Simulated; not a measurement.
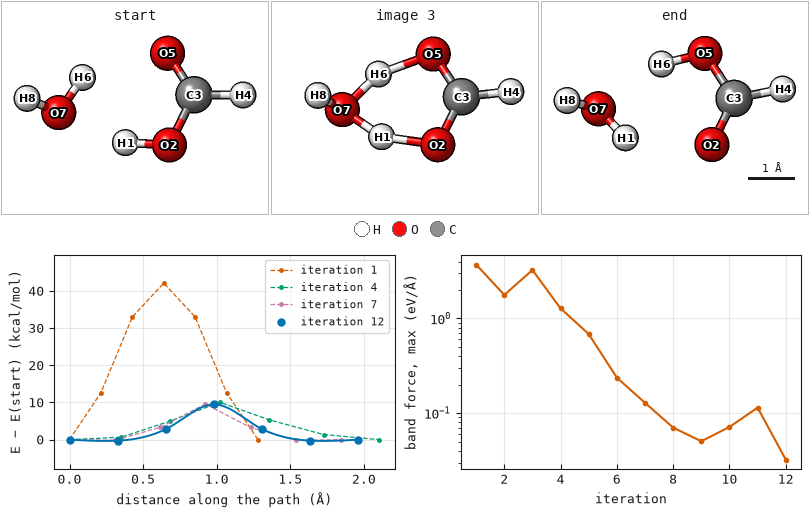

A nudged-elastic-band calculation for CH₄O₃. Images are numbered from 0 (start) to 6 (end). The plot follows the band through its iterations. The picture is a ball-and-stick view, seen at a tilt.

Method: RKS PBE0-D4/def2-SVP. Settings: 5 movable images; climbing image.

Q: Did the band converge, and can the barrier be trusted?

A: The run is converged, with reservations. The band converged in 12 iterations. The largest component of the band force went from 3.7 to 0.032 eV/Å. The climbing image converged on the top of the path. Its curvatures weren't checked. The largest force component is 0.34 eV/Å at the start and 0.42 eV/Å at the end; unless such forces sit on atoms held in place, that end is no minimum, and the barrier measured from it can be far off. The first iteration put the highest image at 42.1 kcal/mol. The barrier is about 9.5 kcal/mol in both directions, with image 3 at the top; the ends have the same energy. Image 1 lies below both ends, at −0.3 kcal/mol, so an end isn't at the bottom of its valley.

The run took roughly 2.1 core-minutes on a shared host.
